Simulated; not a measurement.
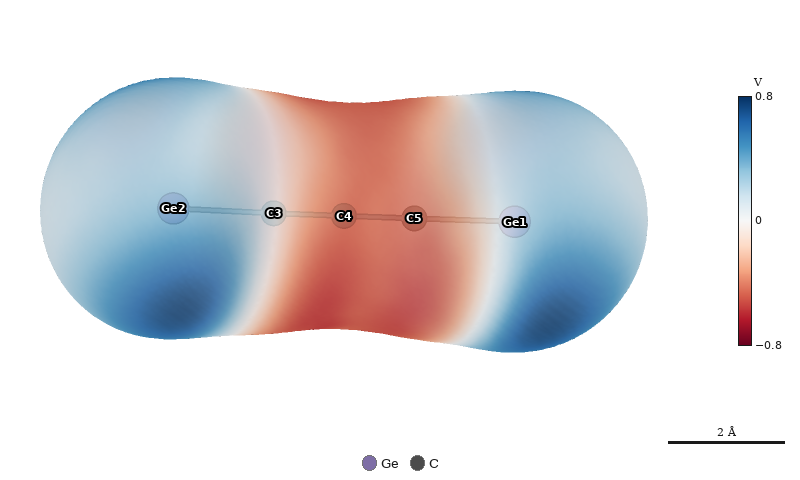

Figure 1: C₃Ge₂ (triplet). The molecular electrostatic potential painted on the density surface at 0.001 e/bohr³, seen at a tilt; the colour scale runs from red (negative) to blue (positive).

Geometry: PBE-D4/def2-SVP.

Theory: UKS PBE0-D4/def2-TZVP.

Input file:

```
crystal:
  periodic: [false, false, false]
  atoms:
    - {symbol: Ge, position_ang: [-1.667124, -2.458237, 1.065415]}
    - {symbol: Ge, position_ang: [1.668206, 2.464095, -1.050001]}
    - {symbol: C, position_ang: [0.684080, 1.014962, -0.444815]}
    - {symbol: C, position_ang: [-0.000090, -0.002356, -0.005639]}
    - {symbol: C, position_ang: [-0.685072, -1.018475, 0.435049]}
basis:
  gaussian: {orbitals: def2-TZVP, initial_orbitals: start.molden}
magnetization: {spin_polarized: true, initial_magnetization: 2}
hamiltonian: {xc: pbe0, dispersion: d4}
scf: {omitted_lower_state_checks: [starts]}
output: {orbitals: {seedname: orbitals}}
```

Launched as:

```sh
dft run in.yaml --threads 4 --pin off --events-out ev --progress --plain --max-ram 4787MiB
```

Describe the electrostatic potential map.

The most negative region (about −0.6 V, or −14 kcal/mol for a unit charge) lies over C3, C4 and C5, the most positive (about +0.8 V, or +18 kcal/mol for a unit charge) over Ge1 and Ge2.

The PBE0-D4/def2-TZVP single point behind this (5 atoms in its input) took 20 s of wall time on 4 threads of Arm Neoverse V2. The host was shared with other jobs. The program was a development build.
